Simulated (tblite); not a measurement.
# Run report: C4H11FN2Si, geometry relaxation

C4H11FN2Si, computed with GFN2-xTB geometry optimisation, gas phase (tblite 0.8.0).

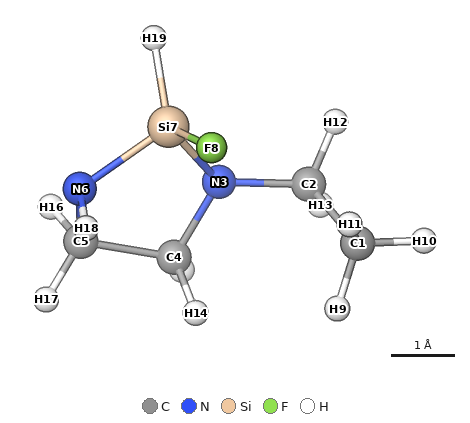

Fig. 1: The starting structure (ball-and-stick view, seen at a tilt; atoms are numbered from 1 in the order of the input). Bond lengths as drawn: C–C 1.54 Å, C–H 1.08 to 1.10 Å, C–N 1.45 to 1.48 Å, F–Si 1.60 Å, H–N 1.02 Å, H–Si 1.47 Å and N–Si 1.72 to 1.73 Å.

### Input file
```
{"job": {"xc": "GFN2-xTB", "basis": "xTB", "kind": "relax"}, "charge": 0, "multiplicity": 1}
C      2.259900     0.526700     0.391100
C      1.437800     0.123900    -0.845400
N      0.015200    -0.005800    -0.606300
C     -0.361900    -1.186000     0.166700
C     -1.899200    -1.138400     0.292800
N     -2.265300     0.293700     0.343700
Si    -1.125300     1.277300    -0.504400
F     -0.588500     2.371300     0.533200
H      2.182000    -0.215300     1.194200
H      3.305300     0.618900     0.129100
H      1.922900     1.495900     0.783500
H      1.626100     0.843100    -1.635400
H      1.830900    -0.830800    -1.206200
H      0.078300    -1.156400     1.178900
H     -0.050600    -2.112700    -0.313400
H     -2.363500    -1.588800    -0.588500
H     -2.259100    -1.670400     1.171600
H     -2.149300     0.598100     1.308300
H     -1.605500     1.764800    -1.800900
```

The first line tells a small driver script what to run in tblite; the rest is the geometry in Å.

Run on 1 CPU thread, shared host.

Run as:
```bash
OMP_NUM_THREADS=1 python <driver script> task.json out
```

### What the program printed
```
step      E/eV     max force
  0    -723.28283    1.419
  1    -723.35253    0.670
  2    -723.39609    0.624
  3    -723.43574    0.682
  4    -723.46605    0.606
  5    -723.49285    0.381
  6    -723.50977    0.473
  7    -723.52705    0.636
  8    -723.54729    0.530
  9    -723.56107    0.255
 10    -723.56875    0.170
 11    -723.57341    0.142
 12    -723.57705    0.178
 13    -723.58020    0.171
 14    -723.58254    0.116
 15    -723.58425    0.092
 16    -723.58586    0.093
 17    -723.58754    0.100
 18    -723.58904    0.093
 19    -723.59020    0.072
 20    -723.59126    0.088
 21    -723.59237    0.080
 22    -723.59342    0.082
 23    -723.59433    0.084
 24    -723.59520    0.083
 25    -723.59612    0.073
 26    -723.59724    0.076
 27    -723.59848    0.085
 28    -723.59972    0.097
 29    -723.60107    0.121
 30    -723.60264    0.105
 31    -723.60417    0.096
 32    -723.60542    0.075
 33    -723.60634    0.094
 34    -723.60699    0.064
 35    -723.60748    0.094
 36    -723.60796    0.049
 37    -723.60842    0.049
 38    -723.60876    0.051
 39    -723.60923    0.042
 40    -723.60983    0.049
 41    -723.61064    0.059
 42    -723.61179    0.094
 43    -723.61355    0.151
 44    -723.61616    0.184
 45    -723.61922    0.388
 46    -723.60465    0.921
 47    -723.62502    0.337
 48    -723.62621    0.107
 49    -723.63120    0.133
 50    -723.62974    0.867
 51    -723.63889    0.141
 52    -723.64250    0.148
 53    -723.64292    1.047
 54    -723.65317    0.148
 55    -723.65613    0.179
 56    -723.65843    0.700
 57    -723.66312    0.231
 58    -723.66584    0.178
 59    -723.67765    0.164
 60    -723.68302    0.162
 61    -723.69396    0.178
 62    -723.70052    0.161
 63    -723.70603    0.162
 64    -723.70618    0.338
 65    -723.70961    0.123
 66    -723.71154    0.126
 67    -723.71404    0.145
 68    -723.71505    0.082
 69    -723.71543    0.033
 70    -723.71563    0.028
 71    -723.71579    0.024
 72    -723.71590    0.023
 73    -723.71598    0.018
 74    -723.71605    0.017
 75    -723.71611    0.017
 76    -723.71616    0.015
 77    -723.71621    0.016
 78    -723.71625    0.016
 79    -723.71629    0.013
 80    -723.71632    0.010
 81    -723.71634    0.013
 82    -723.71636    0.014
 83    -723.71637    0.010
 84    -723.71639    0.009
 85    -723.71640    0.010
 86    -723.71641    0.008
 87    -723.71643    0.009
 88    -723.71644    0.008
 89    -723.71645    0.006
 90    -723.71646    0.006
 91    -723.71647    0.008
 92    -723.71648    0.011
 93    -723.71650    0.014
 94    -723.71652    0.015
 95    -723.71654    0.013
 96    -723.71655    0.008
 97    -723.71657    0.009
 98    -723.71658    0.012
 99    -723.71660    0.015
100    -723.71661    0.013
101    -723.71662    0.009
102    -723.71663    0.007
103    -723.71664    0.006
104    -723.71665    0.006
105    -723.71666    0.008
106    -723.71667    0.011
107    -723.71669    0.014
108    -723.71671    0.014
109    -723.71672    0.010
110    -723.71673    0.006
111    -723.71674    0.005
112    -723.71674    0.004
113    -723.71675    0.004
114    -723.71675    0.004
115    -723.71675    0.004
116    -723.71676    0.004
117    -723.71676    0.003
```

### Trajectory as extended XYZ (Å, eV, eV/Å), 12 frames, from step=0 to step=117
```
19
Properties=species:S:1:pos:R:3:forces:R:3 step=0 energy=-723.28283
C     2.2599    0.5267    0.3911   -0.3140   0.2270   0.3170
C     1.4378    0.1239   -0.8454    0.2150  -0.2900   0.2650
N     0.0152   -0.0058   -0.6063    0.7840  -0.2760  -0.0360
C    -0.3619   -1.1860    0.1667   -0.4180   0.1820   0.1860
C    -1.8992   -1.1384    0.2928    0.3420   0.8050  -0.3280
N    -2.2653    0.2937    0.3437   -0.3920  -0.4350   0.7630
Si   -1.1253    1.2773   -0.5044    0.0690  -1.1600  -0.8140
F    -0.5885    2.3713    0.5332    0.0220   0.8030   0.0990
H     2.1820   -0.2153    1.1942   -0.0650   0.1570  -0.2610
H     3.3053    0.6189    0.1291    0.1590  -0.0080  -0.1170
H     1.9229    1.4959    0.7835    0.0210  -0.3290  -0.1480
H     1.6261    0.8431   -1.6354   -0.2420   0.3010  -0.1050
H     1.8309   -0.8308   -1.2062   -0.0720  -0.2090  -0.0330
H     0.0783   -1.1564    1.1789   -0.0040   0.0120  -0.1890
H    -0.0506   -2.1127   -0.3134    0.1720   0.0190  -0.1960
H    -2.3635   -1.5888   -0.5885    0.0350   0.2170  -0.0250
H    -2.2591   -1.6704    1.1716    0.0110   0.1080   0.0430
H    -2.1493    0.5981    1.3083   -0.5660  -0.1750   0.0840
H    -1.6055    1.7648   -1.8009    0.2420   0.0530   0.4960
19
Properties=species:S:1:pos:R:3:forces:R:3 step=10 energy=-723.56875
C     2.2763    0.5193    0.3778    0.0060   0.0300   0.0210
C     1.4716    0.0884   -0.8521    0.1300   0.0660   0.0020
N     0.0610   -0.0461   -0.5869    0.1090  -0.0040   0.0500
C    -0.3497   -1.2124    0.1749   -0.0110   0.0170   0.0000
C    -1.8751   -1.1112    0.3011   -0.0240   0.0320   0.0370
N    -2.2400    0.2897    0.4359   -0.0290   0.0820  -0.0460
Si   -1.0979    1.2158   -0.4635    0.1410   0.0100   0.0940
F    -0.6564    2.5288    0.3820    0.0140   0.0200   0.0120
H     2.1807   -0.2154    1.1737    0.0330  -0.0090  -0.0090
H     3.3327    0.6334    0.1383   -0.0960  -0.0400  -0.0520
H     1.8961    1.4703    0.7375   -0.0090   0.0540   0.0460
H     1.5858    0.8459   -1.6294   -0.0020   0.0140  -0.0540
H     1.8813   -0.8564   -1.2318   -0.1590  -0.0240  -0.0120
H     0.0999   -1.2009    1.1797    0.0160  -0.0860  -0.0740
H    -0.0409   -2.1299   -0.3413   -0.0510   0.0750   0.0500
H    -2.3441   -1.4673   -0.6227    0.0540  -0.0770   0.1060
H    -2.2439   -1.6827    1.1538   -0.0240  -0.0810  -0.1200
H    -2.4106    0.5669    1.3895   -0.0800   0.0170  -0.0140
H    -1.5367    1.7730   -1.7240   -0.0190  -0.0960  -0.0360
19
Properties=species:S:1:pos:R:3:forces:R:3 step=21 energy=-723.59237
C     2.2932    0.5255    0.3707    0.0120   0.0080   0.0250
C     1.4769    0.0956   -0.8460   -0.0380  -0.0140  -0.0080
N     0.0759   -0.0289   -0.5418   -0.0170   0.0530   0.0060
C    -0.3459   -1.2104    0.1838    0.0110   0.0300  -0.0200
C    -1.8702   -1.1031    0.3076   -0.0110   0.0390   0.0090
N    -2.2370    0.2971    0.4385   -0.0170   0.0640   0.0170
Si   -1.0780    1.2294   -0.4234   -0.0210   0.0360  -0.0650
F    -0.6443    2.5698    0.3802   -0.0220  -0.0540  -0.0110
H     2.2047   -0.2137    1.1617    0.0640  -0.0390   0.0280
H     3.3409    0.6422    0.1130    0.0480  -0.0110  -0.0190
H     1.9115    1.4713    0.7443    0.0100   0.0490  -0.0040
H     1.5832    0.8421   -1.6365   -0.0200   0.0030  -0.0030
H     1.8395   -0.8649   -1.2287    0.0470  -0.0160  -0.0010
H     0.1205   -1.2501    1.1774   -0.0130  -0.0390   0.0180
H    -0.0636   -2.1114   -0.3682    0.0270  -0.0310  -0.0080
H    -2.3193   -1.4668   -0.6219   -0.0250  -0.0230   0.0300
H    -2.2498   -1.6929    1.1398   -0.0190  -0.0280   0.0200
H    -2.5235    0.5770    1.3625   -0.0240  -0.0480  -0.0510
H    -1.5246    1.7013   -1.7206    0.0090   0.0230   0.0360
19
Properties=species:S:1:pos:R:3:forces:R:3 step=31 energy=-723.60417
C     2.3529    0.5330    0.3612   -0.0010   0.0040   0.0320
C     1.4807    0.1037   -0.8182   -0.0350  -0.0270  -0.0020
N     0.0883   -0.0022   -0.4718   -0.0310   0.0200  -0.0050
C    -0.3567   -1.2105    0.1894   -0.0130  -0.0120  -0.0260
C    -1.8856   -1.1069    0.3130   -0.0090   0.0320   0.0280
N    -2.2549    0.2937    0.4139   -0.0130   0.0070  -0.0250
Si   -1.0893    1.2336   -0.4215   -0.0330   0.0280  -0.0140
F    -0.6587    2.5638    0.3925   -0.0210   0.0500   0.0030
H     2.3179   -0.2057    1.1570   -0.0210  -0.0530   0.0100
H     3.3866    0.6478    0.0487    0.0230   0.0310  -0.0320
H     1.9887    1.4773    0.7555    0.0190   0.0430  -0.0090
H     1.5674    0.8398   -1.6209    0.0090   0.0250   0.0130
H     1.8278   -0.8617   -1.2022    0.0090  -0.0410  -0.0270
H     0.1084   -1.3151    1.1798   -0.0270   0.0270   0.0040
H    -0.0780   -2.0822   -0.4085    0.0160  -0.0880  -0.0240
H    -2.3492   -1.5073   -0.5966    0.0480   0.0020   0.0180
H    -2.2569   -1.6754    1.1637    0.0080  -0.0290   0.0450
H    -2.6749    0.5739    1.2832    0.0230  -0.0120  -0.0740
H    -1.5243    1.7098   -1.7257    0.0470  -0.0050   0.0840
19
Properties=species:S:1:pos:R:3:forces:R:3 step=42 energy=-723.61179
C     2.3982    0.5301    0.3477    0.0250   0.0050   0.0000
C     1.4737    0.1065   -0.7954    0.0450   0.0070  -0.0260
N     0.0903    0.0118   -0.4215    0.0240   0.0050   0.0320
C    -0.3655   -1.2144    0.1957    0.0210  -0.0350  -0.0010
C    -1.8941   -1.1166    0.3253    0.0310  -0.0140   0.0320
N    -2.2604    0.2840    0.3746   -0.0500  -0.0080   0.0790
Si   -1.0820    1.2508   -0.3955   -0.0400   0.0010   0.0320
F    -0.7087    2.5959    0.4238    0.0060  -0.0350   0.0340
H     2.4125   -0.2139    1.1399   -0.0610   0.0010   0.0140
H     3.4121    0.6491   -0.0249    0.0290  -0.0050  -0.0160
H     2.0662    1.4805    0.7561   -0.0410  -0.0130   0.0350
H     1.5474    0.8493   -1.5929    0.0110  -0.0040  -0.0460
H     1.8049   -0.8611   -1.1896    0.0000  -0.0140  -0.0490
H     0.0980   -1.3585    1.1819    0.0000   0.0520   0.0060
H    -0.0925   -2.0719   -0.4285    0.0310  -0.0210  -0.0240
H    -2.3585   -1.5715   -0.5605   -0.0020   0.0320   0.0650
H    -2.2414   -1.6490    1.2119   -0.0250  -0.0030  -0.0240
H    -2.8374    0.5659    1.1452   -0.0220   0.0050  -0.0650
H    -1.4724    1.7425   -1.7007    0.0180   0.0420  -0.0780
19
Properties=species:S:1:pos:R:3:forces:R:3 step=53 energy=-723.64292
C     2.3987    0.4873    0.2976    0.0250   0.0190   0.0470
C     1.4512    0.1140   -0.8395    0.0460   0.0090  -0.0550
N     0.0828    0.0277   -0.4236   -0.0100  -0.0650  -0.0510
C    -0.3344   -1.1898    0.2330   -0.0170  -0.0380   0.0550
C    -1.8607   -1.1292    0.4013   -0.0470  -0.0180  -0.0540
N    -2.2218    0.2683    0.3685   -0.8750   0.2450   0.5210
Si   -1.0689    1.2815   -0.3602    0.0260   0.1190  -0.0140
F    -0.8501    2.5531    0.6264    0.0560  -0.0250  -0.0690
H     2.3864   -0.2731    1.0718    0.0470  -0.0830   0.0180
H     3.4117    0.6004   -0.0754    0.0570  -0.0350  -0.0020
H     2.0847    1.4248    0.7451   -0.0470   0.0820  -0.0110
H     1.5167    0.8711   -1.6217   -0.0140   0.1110  -0.0350
H     1.7536   -0.8414   -1.2843    0.0270  -0.0660   0.0410
H     0.1438   -1.2934    1.2150    0.0320   0.0290   0.0530
H    -0.0305   -2.0515   -0.3747   -0.0770   0.0000   0.0140
H    -2.3497   -1.6861   -0.4090   -0.0300   0.0400  -0.0850
H    -2.1773   -1.5848    1.3448    0.0800   0.0280   0.0130
H    -3.1418    0.5262    0.7459    0.8200  -0.3130  -0.4700
H    -1.2043    1.9041   -1.6685   -0.1000  -0.0390   0.0820
19
Properties=species:S:1:pos:R:3:forces:R:3 step=63 energy=-723.70603
C     2.3898    0.4933    0.3043   -0.0220  -0.0370   0.0330
C     1.4668    0.1170   -0.8551   -0.0420  -0.0150  -0.0120
N     0.0825    0.0148   -0.4721   -0.0620  -0.0720  -0.0140
C    -0.3359   -1.1849    0.2245    0.0290  -0.0420   0.0620
C    -1.8522   -1.1091    0.4076    0.0300  -0.0250   0.0130
N    -2.1679    0.2944    0.5397   -0.1410   0.0790  -0.0010
Si   -1.0721    1.2671   -0.3438    0.0440   0.0060  -0.0130
F    -0.7248    2.5520    0.5772    0.0040  -0.0010  -0.0410
H     2.3630   -0.2808    1.0644   -0.0160  -0.0260   0.1020
H     3.4213    0.6025   -0.0232   -0.0650   0.0240  -0.0980
H     2.0520    1.4285    0.7414    0.0180   0.0160   0.0290
H     1.5385    0.8804   -1.6332   -0.0130   0.0080  -0.0090
H     1.7802   -0.8424   -1.2835    0.0320  -0.0080  -0.0220
H     0.1400   -1.2443    1.2101    0.0790  -0.0480   0.0250
H    -0.0746   -2.0851   -0.3447    0.1150   0.0850  -0.0230
H    -2.3544   -1.5677   -0.4545   -0.0460   0.0480  -0.0330
H    -2.1555   -1.6519    1.3074   -0.0350  -0.0070   0.0070
H    -3.1469    0.4921    0.6780    0.1320   0.0040  -0.0620
H    -1.3597    1.8334   -1.6520   -0.0420   0.0120   0.0570
19
Properties=species:S:1:pos:R:3:forces:R:3 step=74 energy=-723.71605
C     2.3780    0.4897    0.3119    0.0070  -0.0070  -0.0040
C     1.4601    0.1116   -0.8520    0.0060   0.0030   0.0020
N     0.0758    0.0038   -0.4789    0.0080  -0.0020   0.0040
C    -0.3308   -1.1918    0.2298   -0.0020  -0.0010   0.0070
C    -1.8482   -1.1090    0.4094   -0.0060   0.0060   0.0000
N    -2.1562    0.2990    0.5585   -0.0150   0.0000  -0.0070
Si   -1.0674    1.2645   -0.3421    0.0040  -0.0050   0.0020
F    -0.6968    2.5589    0.5542    0.0100  -0.0010  -0.0090
H     2.3614   -0.2787    1.0807   -0.0080   0.0010   0.0020
H     3.4003    0.6021   -0.0401    0.0010   0.0120   0.0000
H     2.0468    1.4286    0.7491   -0.0010  -0.0160  -0.0050
H     1.5338    0.8795   -1.6261   -0.0100  -0.0010  -0.0010
H     1.7868   -0.8429   -1.2842   -0.0060   0.0060   0.0010
H     0.1560   -1.2523    1.2114    0.0030   0.0020   0.0110
H    -0.0502   -2.0813   -0.3458   -0.0050   0.0030  -0.0020
H    -2.3533   -1.5392   -0.4665    0.0070  -0.0010   0.0060
H    -2.1684   -1.6615    1.2977    0.0010   0.0020  -0.0090
H    -3.1356    0.5014    0.6641    0.0110  -0.0120  -0.0030
H    -1.4020    1.8270   -1.6387   -0.0050   0.0110   0.0040
19
Properties=species:S:1:pos:R:3:forces:R:3 step=85 energy=-723.71640
C     2.3795    0.4878    0.3094    0.0030  -0.0020   0.0020
C     1.4588    0.1121   -0.8526    0.0040   0.0030   0.0010
N     0.0766    0.0050   -0.4725   -0.0010   0.0040  -0.0090
C    -0.3299   -1.1908    0.2353    0.0030   0.0040  -0.0020
C    -1.8476   -1.1092    0.4111    0.0000  -0.0010  -0.0030
N    -2.1608    0.2984    0.5517    0.0000  -0.0020  -0.0010
Si   -1.0667    1.2655   -0.3414   -0.0060   0.0010   0.0000
F    -0.6875    2.5567    0.5560    0.0010  -0.0010  -0.0010
H     2.3640   -0.2826    1.0762    0.0030  -0.0030   0.0000
H     3.4012    0.6052   -0.0426    0.0010   0.0020  -0.0040
H     2.0461    1.4239    0.7501   -0.0020  -0.0050  -0.0020
H     1.5285    0.8811   -1.6258   -0.0020   0.0020   0.0010
H     1.7823   -0.8418   -1.2885    0.0010   0.0010   0.0040
H     0.1561   -1.2516    1.2174   -0.0020   0.0020   0.0050
H    -0.0488   -2.0793   -0.3415    0.0020  -0.0050   0.0040
H    -2.3486   -1.5454   -0.4639   -0.0020  -0.0020  -0.0020
H    -2.1690   -1.6584    1.3008   -0.0020   0.0020   0.0000
H    -3.1419    0.4955    0.6473   -0.0030   0.0050   0.0020
H    -1.4023    1.8371   -1.6341    0.0020  -0.0040   0.0070
19
Properties=species:S:1:pos:R:3:forces:R:3 step=95 energy=-723.71654
C     2.3792    0.4849    0.3075    0.0000   0.0020   0.0020
C     1.4581    0.1125   -0.8551   -0.0040   0.0010   0.0030
N     0.0755    0.0038   -0.4760   -0.0030   0.0010  -0.0020
C    -0.3295   -1.1882    0.2397    0.0050   0.0010   0.0010
C    -1.8482   -1.1099    0.4104    0.0050   0.0030  -0.0030
N    -2.1639    0.2976    0.5477    0.0130   0.0020   0.0000
Si   -1.0664    1.2653   -0.3403   -0.0030   0.0020  -0.0050
F    -0.6820    2.5520    0.5615   -0.0040   0.0010  -0.0010
H     2.3685   -0.2903    1.0695    0.0050  -0.0010   0.0000
H     3.3995    0.6096   -0.0461    0.0020  -0.0020  -0.0030
H     2.0423    1.4169    0.7539   -0.0030   0.0010   0.0050
H     1.5263    0.8848   -1.6252    0.0000  -0.0060  -0.0020
H     1.7830   -0.8398   -1.2932   -0.0060   0.0030  -0.0040
H     0.1531   -1.2384    1.2241   -0.0030  -0.0050   0.0070
H    -0.0427   -2.0801   -0.3287   -0.0020  -0.0040   0.0030
H    -2.3456   -1.5487   -0.4653    0.0000   0.0000  -0.0050
H    -2.1720   -1.6578    1.3001    0.0040   0.0010  -0.0020
H    -3.1452    0.4949    0.6397   -0.0080   0.0000   0.0020
H    -1.3998    1.8402   -1.6317    0.0010   0.0010   0.0020
19
Properties=species:S:1:pos:R:3:forces:R:3 step=106 energy=-723.71667
C     2.3810    0.4823    0.3059    0.0030   0.0010   0.0010
C     1.4571    0.1123   -0.8554   -0.0050   0.0000   0.0030
N     0.0753    0.0039   -0.4739   -0.0040  -0.0030   0.0000
C    -0.3291   -1.1863    0.2452    0.0010   0.0010   0.0040
C    -1.8486   -1.1097    0.4074    0.0040  -0.0010  -0.0010
N    -2.1648    0.2976    0.5464   -0.0050   0.0000   0.0030
Si   -1.0674    1.2654   -0.3415    0.0010   0.0000   0.0020
F    -0.6845    2.5528    0.5602   -0.0040   0.0000   0.0000
H     2.3809   -0.2982    1.0626    0.0000  -0.0050  -0.0030
H     3.3982    0.6172   -0.0526    0.0070  -0.0010  -0.0010
H     2.0400    1.4083    0.7615   -0.0040   0.0020  -0.0010
H     1.5239    0.8858   -1.6245    0.0010  -0.0040   0.0010
H     1.7800   -0.8394   -1.2965   -0.0010   0.0040   0.0010
H     0.1468   -1.2310    1.2333    0.0040   0.0020   0.0010
H    -0.0372   -2.0813   -0.3161   -0.0030   0.0090  -0.0010
H    -2.3402   -1.5463   -0.4728   -0.0030   0.0000   0.0040
H    -2.1762   -1.6600    1.2943   -0.0020   0.0010  -0.0070
H    -3.1462    0.4947    0.6420    0.0100  -0.0020  -0.0050
H    -1.3988    1.8411   -1.6329    0.0000  -0.0030   0.0000
19
Properties=species:S:1:pos:R:3:forces:R:3 step=117 energy=-723.71676
C     2.3852    0.4794    0.3034    0.0010   0.0000   0.0000
C     1.4559    0.1127   -0.8548    0.0020   0.0000   0.0010
N     0.0755    0.0064   -0.4685    0.0000  -0.0010  -0.0010
C    -0.3288   -1.1836    0.2507   -0.0010   0.0000   0.0000
C    -1.8489   -1.1095    0.4070   -0.0010   0.0000   0.0000
N    -2.1676    0.2974    0.5448   -0.0020  -0.0010   0.0000
Si   -1.0687    1.2665   -0.3399    0.0000  -0.0010   0.0000
F    -0.6939    2.5553    0.5631   -0.0010   0.0000  -0.0010
H     2.3935   -0.3066    1.0546   -0.0020   0.0000  -0.0020
H     3.3998    0.6215   -0.0601    0.0000  -0.0010   0.0010
H     2.0418    1.4008    0.7668    0.0020  -0.0010  -0.0010
H     1.5215    0.8864   -1.6237    0.0010   0.0000   0.0030
H     1.7756   -0.8391   -1.2980   -0.0010   0.0020  -0.0010
H     0.1444   -1.2263    1.2402    0.0000   0.0000  -0.0010
H    -0.0339   -2.0780   -0.3098    0.0000   0.0010   0.0010
H    -2.3369   -1.5467   -0.4750    0.0010   0.0010   0.0010
H    -2.1800   -1.6603    1.2920    0.0010   0.0010   0.0000
H    -3.1499    0.4929    0.6330    0.0020  -0.0010   0.0000
H    -1.3946    1.8400   -1.6336   -0.0020   0.0000  -0.0010
```

### Results in brief

| quantity | value |
| --- | --- |
| outcome | converged |
| total energy | −723.7168 eV |
| wall time | 0.87 s |
| peak memory | 0.18 GiB |

Hardware used: one thread of Arm Neoverse V1. The machine was shared with other jobs.
